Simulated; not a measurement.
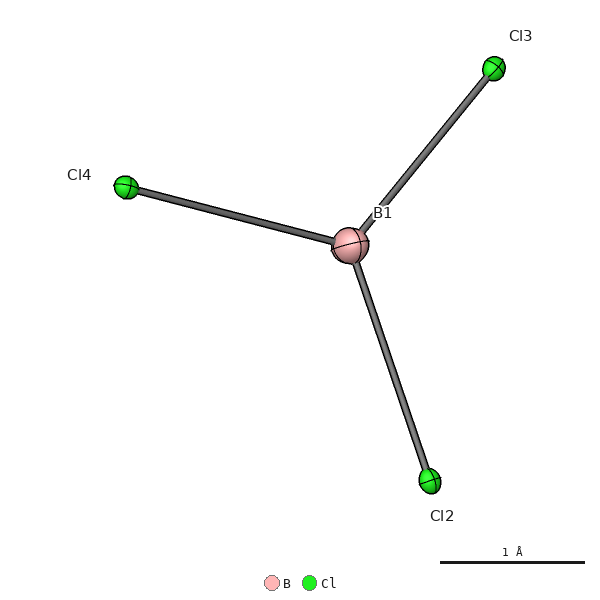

Displacement ellipsoids at the 50 % level, enlarged 2 times, from the internal vibrations of the free molecule (harmonic, no overall translation or rotation; no half-axis is drawn under 0.075 Å). Vibrations computed with RKS PBE0-D4/def2-TZVP. Temperature: 0 K (zero-point motion alone).

> Which atom has the largest mean-square displacement?

B1, with U_eq = 0.0022 Å².

Give the displacement parameters, one line for each set of equivalent atoms.

| atom | U_eq (Å²) | rms amplitudes (Å) |
| --- | --- | --- |
| B1 | 0.0022 | 0.041, 0.041, 0.056 |
| Cl2, Cl3, Cl4 | 0.00053 | 0.006, 0.026, 0.030 |

Run time: the PBE0-D4/def2-TZVP vibrational analysis behind this (4 atoms in its input) took 20 s on 4 threads of AMD EPYC 7R13. The host was shared, so the time is rough. The program was a development build.
